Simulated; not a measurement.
## Electronic structure of C2H7OPSi (SMILES C=C[SiH](O)P) in real space

```xyz
12

C     1.6324    0.8690    0.0518
C     1.0155   -0.2976   -0.1814
Si   -0.6743   -0.7629    0.3452
O    -1.0399   -0.1257    1.8290
P    -2.0996    0.0676   -1.1182
H     1.1579    1.6817    0.5967
H     2.6424    1.0426   -0.3098
H     1.5320   -1.0753   -0.7345
H    -0.7974   -2.2341    0.4053
H    -0.3599   -0.2417    2.5097
H    -1.4026   -0.3158   -2.2863
H    -1.6065    1.3921   -1.1074
```

Not at a stationary point (largest force 1.4 eV/Å).

The calculation used SCF cam_b3lyp, Gaussian basis.

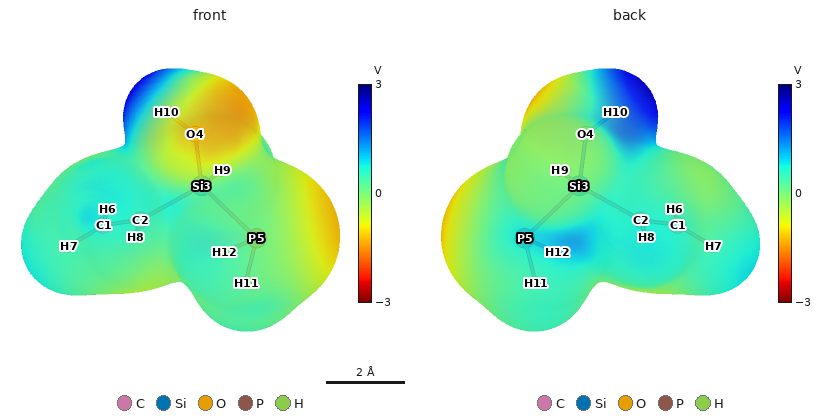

Figure 1. The electrostatic potential painted on the density surface at 0.002 e/bohr³, seen from the front and from behind; the colour scale runs from red (negative) to blue (positive).

> Where is the surface potential most negative and most positive?

The most negative region (about −1.5 V) lies over O4, the most positive (about +2.5 V) over H10. O4 is a likely acceptor of a hydrogen bond.

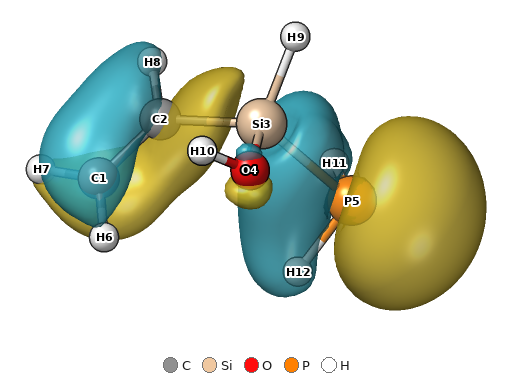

Figure 2. The HOMO at ±0.08 Å⁻³ᐟ² (yellow and cyan are the two phases), seen from one side.

> What is the character of this orbital?

Its weight (Hirshfeld) is mainly on P5 (about 60 %), C2 (about 10 %), C1 (about 10 %) and Si3 (about 10 %). Its energy is −8.03 eV.

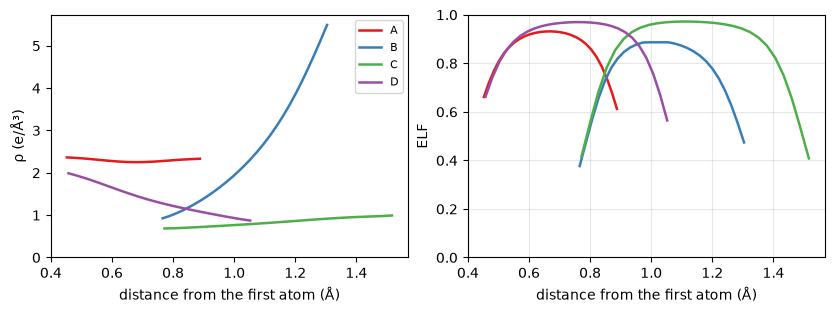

Figure 3. Electron density and ELF along straight lines between neighbouring atoms. The curves leave out the atomic cores.

> Which curve belongs to which contact (C–C, C–Si, Si–O and Si–P)? The first atom named is at distance zero.

Curve A: C–C (1.34 Å): ρ at the midpoint is about 2.3 e/Å³; the ELF peaks at about 0.95 between the atoms (a short, multiple covalent bond). Curve B: Si–O (1.66 Å): the density is about 1.1 e/Å³ at the midpoint; the ELF peaks at about 0.90 between the atoms, as expected for a polar covalent bond. Curve C: Si–P (2.21 Å): ρ at the midpoint is about 0.81 e/Å³; the ELF peaks at about 1 between the atoms; a shared electron pair. Curve D: C–Si (1.83 Å): the density is about 1 e/Å³ at the midpoint; the ELF peaks at about 0.95 between the atoms: a covalent bond.

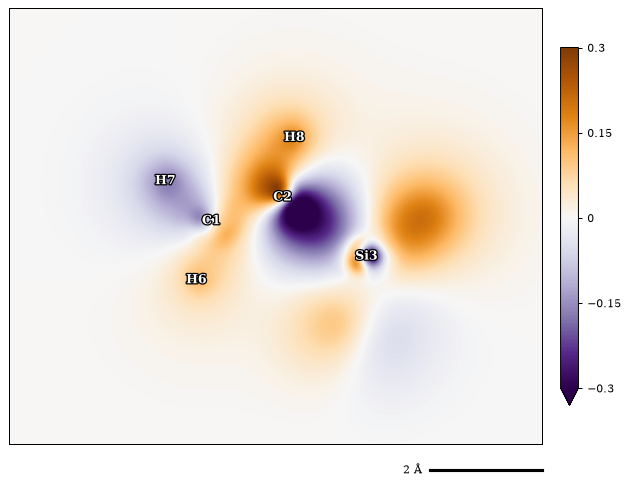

Figure 4. The HOMO−1 on the plane of atoms C2, C1 and H7 (values in Å⁻³ᐟ²; the overall sign is arbitrary).

> What is the character of this orbital?

By Hirshfeld shares it lies mainly on C2 (about 30 %), C1 (about 25 %), O4 (about 15 %), Si3 (about 10 %), P5 (about 10 %) and H9 (about 5 %). Its energy is −9.51 eV.

Timing: the run behind this (12 atoms in its input) took 6.4 s of wall time on one thread of Arm Neoverse V1. The host was shared with other jobs. The program was a development build.
